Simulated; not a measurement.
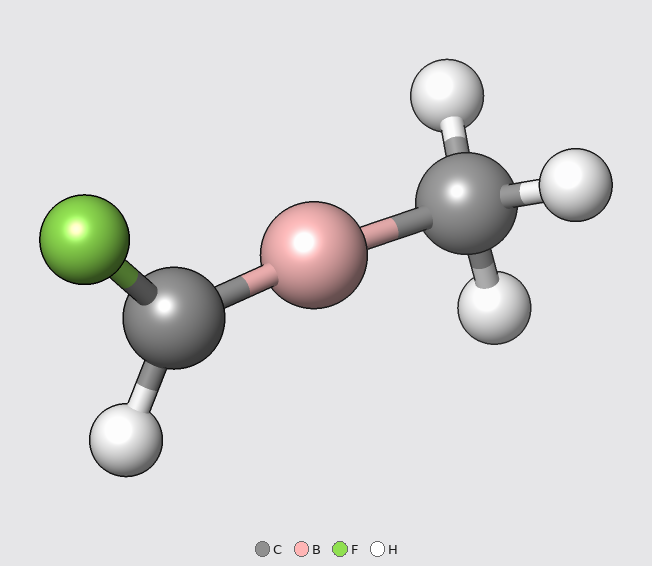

The geometry was computed by an optimisation with PBE0-D4/def2-TZVP. No frequency run is at hand to confirm it as a minimum. Method: RKS PBE0-D4/def2-TZVP.

Question: Estimate the dipole moment.

Answer: 2.94 D.

Question: Estimate the dispersion correction.

Answer: −8.5 kJ/mol.

Run time: the PBE0-D4/def2-TZVP run behind this (8 atoms in its input) took 32 s of wall time on 2 threads of Arm Neoverse V1. The host was shared with other jobs. The program was a development build.
